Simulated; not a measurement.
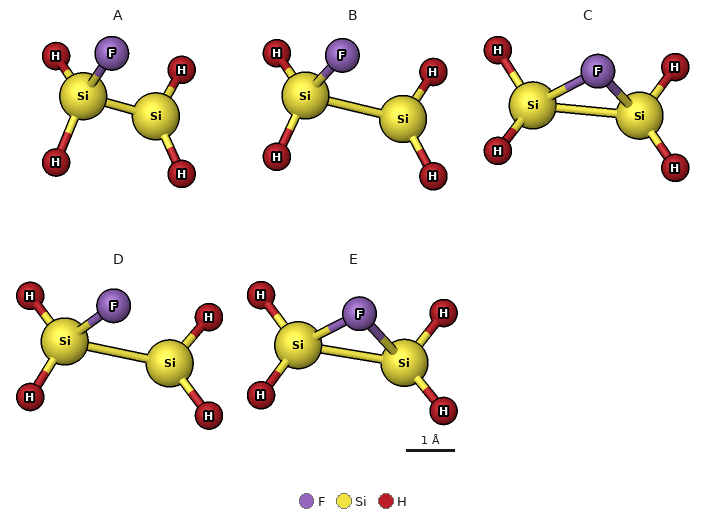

5 geometries from one relaxation of Si2H4F (charge +1), in shuffled order. Style: ball-and-stick. Shown at a tilt.

Level of theory: RKS PBE-D4/def2-SVP. (force threshold 0.03 eV/Å; at most 250 steps)

Put them in the order of the run, from the start to the converged end.

A, B, D, E, C. They are steps 0, 2, 4, 6, 11, at +641.7 kJ/mol, +62.0 kJ/mol, +27.3 kJ/mol, +11.1 kJ/mol relative to the last. The atom that moves furthest after the best rigid fit is the F atom (0.74 Å). Largest moves by element: F 0.74 Å, H 0.68 Å, Si 0.55 Å. Among the contacts that change: F–Si 2.516 → 1.868 Å, Si–Si 1.700 → 2.277 Å, F–Si 1.701 → 1.868 Å, H–Si 1.550 → 1.491 Å. Bond angles that change, for instance: F–Si–Si 95.4° → 52.5°, Si–Si–H 101.1° → 120.4°, H–Si–H 132.6° → 119.1°. After 11 geometry steps the energy has fallen by 641.7 kJ/mol. Largest force component: 19 eV/Å at the start, 0.0035 eV/Å at the end. The run took 10 s on 2 threads of Arm Neoverse V2, on a shared host.
